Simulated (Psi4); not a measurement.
B$_{3}$N$_{3}$H$_{5}$: single-point calculation

B$_{3}$N$_{3}$H$_{5}$, multiplicity 2, computed with TPSSh/def2-SVP, UKS, dispersion D3(BJ) (Psi4 1.11).

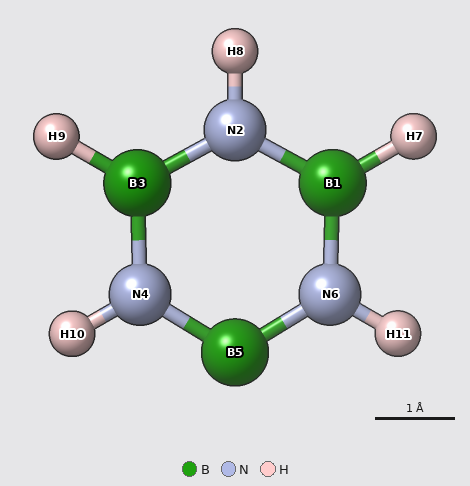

Fig. 1: The structure as given in the input (ball-and-stick view, seen on its broad side; atoms are numbered from 1 in the order of the input). Bond lengths as drawn: B–H 1.20 Å, B–N 1.42 Å and H–N 1.01 Å.

**Summary**

| quantity | value |
| --- | --- |
| outcome | converged |
| total energy | −241.847766 hartree |
| dispersion energy | −0.010741 hartree |
| basis functions | 109 |
| ⟨S²⟩ | 0.753 |
| dipole moment | 0.49 D |
| hardware | 1 thread of Intel Xeon @ 2.50GHz (Skylake/Cascade Lake), 160 GiB of memory available, shared host |
| wall time | 52 s |
| peak memory | 1.1 GiB |

**The input (calc.in)**
```
memory 1600 mb

molecule molecule1 {
  0 2
  B
  N 1 1.424597
  B 2 1.424593 1 122.86176
  N 3 1.424589 2 117.13818 1 0.00326
  B 4 1.4246 3 122.8617 2 -0.00247
  N 1 1.424583 2 117.13871 3 -0.00284
  H 1 1.197243 6 121.43044 5 -179.99672
  H 2 1.005964 3 118.56977 4 179.99942
  H 3 1.197245 4 121.43088 5 179.99748
  H 4 1.005961 3 118.56926 9 -0.00035
  H 6 1.005962 1 118.57006 7 0.00218
  symmetry c1
}

set basis def2-SVP
set reference uks

result, w = energy('tpssh-d3(bj)', return_wfn=True)
```

Launched with:
```bash
psi4 -i calc.in -o calc.out -n 1
```

**The program's output**
```
Psi4 1.11 release

   => Loading Basis Set <=

    Name: DEF2-SVP
    Role: ORBITAL
    Keyword: BASIS

   => TPSSH-D3(BJ): Empirical Dispersion <=

        s6 =       1.000000
        s8 =       2.238200
        a1 =       0.452900
        a2 =       4.655000

         ---------------------------------------------------------
                                   SCF
                              UKS Reference
                        1 Threads,   1525 MiB Core
         ---------------------------------------------------------

  ==> Geometry <==

    Molecular point group: c1
    Full point group: C1

    Geometry (in Angstrom), charge = 0, multiplicity = 2:

       Center              X                  Y                   Z               Mass
    ------------   -----------------  -----------------  -----------------  -----------------
         B           -0.000035460385     1.203501392561    -0.769262250141    11.009305360000
         N           -0.000035460385     1.203501392561     0.655334749859    14.003074004430
         B           -0.000035460385     0.006868630761     1.428338791916    11.009305360000
         N            0.000036671981    -1.226860886163     0.716043001680    14.003074004430
         B            0.000055282207    -1.297983013507    -0.706780530124    11.009305360000
         N            0.000027378292    -0.064241894898    -1.419080437823    14.003074004430
         H           -0.000116193975     2.225073096893    -1.393587523889     1.007825032230
         H           -0.000094671328     2.086985519936     1.136395413879     1.007825032230
         H           -0.000094477031     0.036763747089     2.625210492877     1.007825032230
         H            0.000042727305    -2.085218929995     1.240618069783     1.007825032230
         H            0.000036210043    -0.089369992184    -2.424728549288     1.007825032230

  Running in c1 symmetry.

  Rotational constants: A =      0.19145  B =      0.17712  C =      0.09200 [cm^-1]
  Rotational constants: A =   5739.43503  B =   5309.84487  C =   2758.14441 [MHz]
  Nuclear repulsion =  189.902136984571655

  Charge       = 0
  Multiplicity = 2
  Electrons    = 41
  Nalpha       = 21
  Nbeta        = 20

  ==> Algorithm <==

  SCF Algorithm Type is DF.
  DIIS enabled.
  MOM disabled.
  Fractional occupation disabled.
  Guess Type is SAD.
  Energy threshold   = 1.00e-06
  Density threshold  = 1.00e-06
  Integral threshold = 1.00e-12

  ==> Primary Basis <==

  Basis Set: DEF2-SVP
    Blend: DEF2-SVP
    Number of shells: 51
    Number of basis functions: 109
    Number of Cartesian functions: 115
    Spherical Harmonics?: true
    Max angular momentum: 2

  ==> DFT Potential <==

   => LibXC <=

    Version 7.1.2

   => Composite Functional: TPSSH-D3BJ2B <=

    TPSSh-d3bj2b Hyb-GGA Exchange-Correlation Functional

    Deriv               =              1
    GGA                 =           TRUE
    Meta                =           TRUE

    Exchange Hybrid     =           TRUE
    MP2 Hybrid          =          FALSE

   => Exchange Functionals <=

    0.9000   Tao, Perdew, Staroverov & Scuseria

   => Exact (HF) Exchange <=

    0.1000               HF

   => Correlation Functionals <=

    1.0000   Tao, Perdew, Staroverov & Scuseria

   => LibXC Density Thresholds  <==

    XC_HYB_MGGA_XC_TPSSH:  1.00E-15

   => Molecular Quadrature <=

    Radial Scheme          =       TREUTLER
    Pruning Scheme         =           NONE
    Nuclear Scheme         =       TREUTLER

    Blocking Scheme        =         OCTREE
    BS radius alpha        =              1
    Pruning alpha          =              1
    Radial Points          =             75
    Spherical Points       =            302
    Total Points           =         233326
    Total Blocks           =           1756
    Max Points             =            256
    Max Functions          =            108
    Weights Tolerance      =       1.00E-15

   => Loading Basis Set <=

    Name: (DEF2-SVP AUX)
    Role: JKFIT
    Keyword: DF_BASIS_SCF

  ==> Integral Setup <==

  DFHelper Memory: AOs need 0.053 GiB; user supplied 0.053 GiB.
  SCF_SUBTYPE=INCORE selected. In-core MEM_DF algorithm will be used.
  Using in-core AOs.

  ==> MemDFJK: Density-Fitted J/K Matrices <==

    J tasked:                   Yes
    K tasked:                   Yes
    wK tasked:                   No
    Memory [MiB]:                53
    Algorithm:                 Core
    Schwarz Cutoff:           1E-12
    Mask sparsity (%):       0.9090
    Fitting Condition:        1E-10

   => Auxiliary Basis Set <=

  Basis Set: (DEF2-SVP AUX)
    Blend: DEF2-UNIVERSAL-JKFIT
    Number of shells: 180
    Number of basis functions: 546
    Number of Cartesian functions: 646
    Spherical Harmonics?: true
    Max angular momentum: 4

  Cached 50.0% of DFT collocation blocks in 0.762 [GiB].

  Minimum eigenvalue in the overlap matrix is 4.0427381320E-03.
  Reciprocal condition number of the overlap matrix is 6.3366830187E-04.
    Using symmetric orthogonalization.

  ==> Pre-Iterations <==

  SCF Guess: Superposition of Atomic Densities via on-the-fly atomic UHF (no occupation information).

   -------------------------
    Irrep   Nso     Nmo
   -------------------------
     A        109     109
   -------------------------
    Total     109     109
   -------------------------

  ==> Iterations <==

                           Total Energy        Delta E     RMS |[F,P]|

   @DF-UKS iter SAD:  -241.23440005704805   -2.41234e+02   0.00000e+00
   @DF-UKS iter   1:  -241.25325347441620   -1.88534e-02   1.04839e-02 DIIS/ADIIS
   @DF-UKS iter   2:  -240.16714361747597    1.08611e+00   1.66223e-02 DIIS/ADIIS
   @DF-UKS iter   3:  -241.84444340402982   -1.67730e+00   6.52817e-04 DIIS/ADIIS
   @DF-UKS iter   4:  -241.84708875415316   -2.64535e-03   2.97498e-04 DIIS/ADIIS
   @DF-UKS iter   5:  -241.84764356947284   -5.54815e-04   1.35391e-04 DIIS/ADIIS
   @DF-UKS iter   6:  -241.84775069467392   -1.07125e-04   5.18374e-05 DIIS
   @DF-UKS iter   7:  -241.84776512403317   -1.44294e-05   8.29917e-06 DIIS
   @DF-UKS iter   8:  -241.84776549683068   -3.72798e-07   2.98304e-06 DIIS
   @DF-UKS iter   9:  -241.84776555595946   -5.91288e-08   3.85064e-07 DIIS
  Energy and wave function converged.

  ==> Post-Iterations <==

   Electrons on quadrature grid:
      Nalpha   =   21.0000017437 ; deviation = 1.744e-06
      Nbeta    =   20.0000015295 ; deviation = 1.529e-06
      Ntotal   =   41.0000032732 ; deviation = 3.273e-06

   @Spin Contamination Metric:   3.003428797E-03
   @S^2 Expected:                7.500000000E-01
   @S^2 Observed:                7.530034288E-01
   @S   Expected:                5.000000000E-01
   @S   Observed:                5.000000000E-01

    Orbital Energies [Eh]
    ---------------------

    Alpha Occupied:

       1A    -14.250580     2A    -14.250528     3A    -14.246570
       4A     -6.720949     5A     -6.704768     6A     -6.704740
       7A     -0.870913     8A     -0.816961     9A     -0.815061
      10A     -0.544280    11A     -0.513819    12A     -0.508469
      13A     -0.428429    14A     -0.426542    15A     -0.421666
      16A     -0.358145    17A     -0.357505    18A     -0.313316
      19A     -0.272699    20A     -0.272136    21A     -0.187148

    Alpha Virtual:

      22A     -0.004137    23A      0.002450    24A      0.065249
      25A      0.090167    26A      0.091331    27A      0.094682
      28A      0.121786    29A      0.170412    30A      0.188059
      31A      0.193206    32A      0.225850    33A      0.233241
      34A      0.260866    35A      0.261047    36A      0.284005
      37A      0.308862    38A      0.322019    39A      0.330190
      40A      0.341644    41A      0.345198    42A      0.422207
      43A      0.450750    44A      0.479347    45A      0.566422
      46A      0.569707    47A      0.604841    48A      0.631336
      49A      0.670377    50A      0.680984    51A      0.722473
      52A      0.763793    53A      0.819479    54A      0.821515
      55A      0.871240    56A      0.873188    57A      0.907110
      58A      0.947128    59A      0.954241    60A      0.961032
      61A      0.970978    62A      0.996050    63A      1.008569
      64A      1.023771    65A      1.028255    66A      1.063822
      67A      1.154938    68A      1.157660    69A      1.241484
      70A      1.282609    71A      1.308980    72A      1.386168
      73A      1.472928    74A      1.486707    75A      1.518316
      76A      1.608199    77A      1.635023    78A      1.654241
      79A      1.700025    80A      1.700634    81A      1.807224
      82A      1.815579    83A      1.821780    84A      1.843800
      85A      1.902830    86A      2.006558    87A      2.010196
      88A      2.143987    89A      2.189508    90A      2.190813
      91A      2.204889    92A      2.230578    93A      2.443570
      94A      2.445058    95A      2.559806    96A      2.572831
      97A      2.643847    98A      2.645047    99A      2.704558
     100A      2.706864   101A      2.811509   102A      2.814250
     103A      2.923846   104A      2.937124   105A      2.974115
     106A      3.093336   107A      3.297070   108A      3.362454
     109A      3.586898

    Beta Occupied:

       1A    -14.249869     2A    -14.249816     3A    -14.246791
       4A     -6.708067     5A     -6.704249     6A     -6.704221
       7A     -0.868793     8A     -0.815035     9A     -0.814075
      10A     -0.541886    11A     -0.511886    12A     -0.498537
      13A     -0.425197    14A     -0.422757    15A     -0.418555
      16A     -0.356444    17A     -0.351625    18A     -0.311867
      19A     -0.273301    20A     -0.270701

    Beta Virtual:

      21A     -0.062586    22A      0.003028    23A      0.017746
      24A      0.066836    25A      0.091437    26A      0.093467
      27A      0.102669    28A      0.123817    29A      0.175294
      30A      0.191013    31A      0.199569    32A      0.233560
      33A      0.237218    34A      0.265143    35A      0.266966
      36A      0.314776    37A      0.317486    38A      0.326732
      39A      0.345873    40A      0.348787    41A      0.353650
      42A      0.432863    43A      0.460155    44A      0.484105
      45A      0.573778    46A      0.575889    47A      0.608345
      48A      0.644815    49A      0.674703    50A      0.682291
      51A      0.725449    52A      0.765193    53A      0.819001
      54A      0.821322    55A      0.877101    56A      0.886087
      57A      0.911285    58A      0.950521    59A      0.960331
      60A      0.964484    61A      0.971603    62A      0.997422
      63A      1.009889    64A      1.027104    65A      1.030061
      66A      1.108253    67A      1.159546    68A      1.163417
      69A      1.254733    70A      1.295415    71A      1.313542
      72A      1.401913    73A      1.475106    74A      1.489042
      75A      1.520401    76A      1.609982    77A      1.639684
      78A      1.659707    79A      1.715747    80A      1.722767
      81A      1.814741    82A      1.817922    83A      1.823249
      84A      1.845564    85A      1.907676    86A      2.008676
      87A      2.013157    88A      2.146361    89A      2.190674
      90A      2.193223    91A      2.207546    92A      2.233142
      93A      2.446178    94A      2.448523    95A      2.561026
      96A      2.573557    97A      2.646812    98A      2.647797
      99A      2.707950   100A      2.709280   101A      2.814739
     102A      2.818430   103A      2.928122   104A      2.941437
     105A      2.978623   106A      3.097326   107A      3.300091
     108A      3.365574   109A      3.589852

    Final Occupation by Irrep:
              A
    DOCC [    20 ]
    SOCC [     1 ]
    NA   [    21 ]
    NB   [    20 ]

  @DF-UKS Final Energy:  -241.84776555595946

   => Energetics <=

    Nuclear Repulsion Energy =            189.9021369845716549
    One-Electron Energy =                -702.0645544762746795
    Two-Electron Energy =                 301.9406058727257118
    DFT Exchange-Correlation Energy =     -31.6152129278454979
    Empirical Dispersion Energy =          -0.0107410091365664
    VV10 Nonlocal Energy =                  0.0000000000000000
    Total Energy =                       -241.8477655559594268

  UHF NO Occupations:
  HONO-2 :   19  A 1.9997364
  HONO-1 :   20  A 1.9989116
  HONO-0 :   21  A 1.0000000
  LUNO+0 :   22  A 0.0010884
  LUNO+1 :   23  A 0.0002636
  LUNO+2 :   24  A 0.0000953
  LUNO+3 :   25  A 0.0000280

Computation Completed

Properties will be evaluated at   0.000000,   0.000000,   0.000000 [a0]

Properties computed using the SCF density matrix

 Multipole Moments:

 ------------------------------------------------------------------------------------
     Multipole            Electronic (a.u.)      Nuclear  (a.u.)        Total (a.u.)
 ------------------------------------------------------------------------------------

 L = 1.  Multiply by 2.5417464519 to convert [e a0] to [Debye]
 Dipole X            :          0.0001758           -0.0001974           -0.0000216
 Dipole Y            :         -1.9528199            2.1220845            0.1692646
 Dipole Z            :         -1.0633461            1.1555092            0.0921631
 Magnitude           :                                                    0.1927292

 ------------------------------------------------------------------------------------

	total time  =         50 seconds =       0.83 minutes

    Psi4 run time: 0:00:50.34
```
